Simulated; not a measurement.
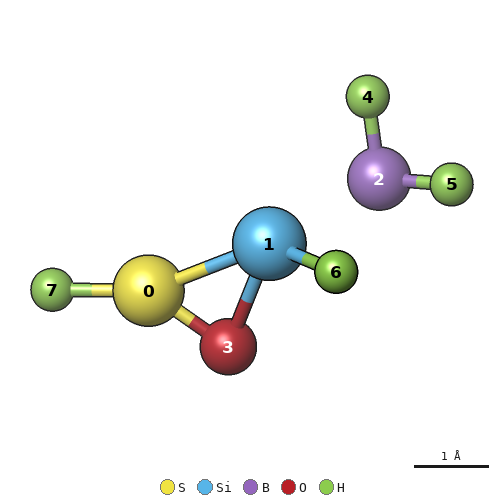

The picture shows the input geometry. Atoms are numbered from 0, in the order of the input.

Input file:

```yaml
crystal:
  periodic: [false, false, false]
  atoms:
    - {symbol: S, position_ang: [-0.435546, -1.795372, 0.665252]}
    - {symbol: Si, position_ang: [0.523427, -0.122847, 0.446243]}
    - {symbol: B, position_ang: [-0.579695, 1.378248, -0.926994]}
    - {symbol: O, position_ang: [0.274673, -1.598801, -0.434932]}
    - {symbol: H, position_ang: [-0.957815, 2.094266, -0.110389]}
    - {symbol: H, position_ang: [0.293334, 2.060072, -1.235921]}
    - {symbol: H, position_ang: [1.917425, 0.343101, 0.322673]}
    - {symbol: H, position_ang: [-1.226647, -2.725446, 1.264185]}
basis:
  gaussian: {orbitals: def2-SVP}
total_charge: 1
hamiltonian: {xc: pbe, dispersion: d4}
relax: {f_tol: 0.03, max_steps: 250}
```

Command:

```sh
dft run in.yaml --threads 2 --pin off --events-out ev --progress --plain --max-ram 4352MiB
```

What the program printed (its end):

```
930 factors; their error is unknown
mean field -21471.89372482 eV, -789.0775402147 hartree, gradient 9.7e-6 eV, S^2 0.000000; 1 other end points of the search recorded, 0 dependent functions left out
the calculation of the forces begins
reference -21471.89375748 eV, -789.0775414151 hartree; 23, 23 occupied and 61, 61 virtual orbitals, 930 factors
Total energy: -21472.04840398 eV, -789.0832245690 hartree
Atom 0 at    -0.157218    -1.915760     1.065545 Å, force     0.001155    -0.002446    -0.002184 eV/Å
Atom 1 at     0.801092    -0.107512     0.088514 Å, force    -0.002094     0.001647     0.002434 eV/Å
Atom 2 at    -0.417922     1.366921    -0.572692 Å, force    -0.000697     0.011338    -0.005015 eV/Å
Atom 3 at     0.395285    -1.664228    -0.550624 Å, force     0.003639     0.001304     0.002208 eV/Å
Atom 4 at    -1.552859     1.445204    -0.162998 Å, force     0.004985     0.002685    -0.008179 eV/Å
Atom 5 at     0.037131     2.112979    -1.410994 Å, force    -0.008635    -0.006326     0.008035 eV/Å
Atom 6 at     2.190391    -0.029826     0.630415 Å, force     0.006487    -0.004863    -0.001010 eV/Å
Atom 7 at    -1.486743    -1.574559     0.902951 Å, force    -0.004840    -0.003339     0.003712 eV/Å
Dipole moment:    -0.180110     0.550668     0.236579 e Å
```

Time and hardware: the calculation behind this (8 atoms in its input) needed 28 s of wall time on 2 threads of Arm Neoverse V2. The host was shared, and the program was a development build.
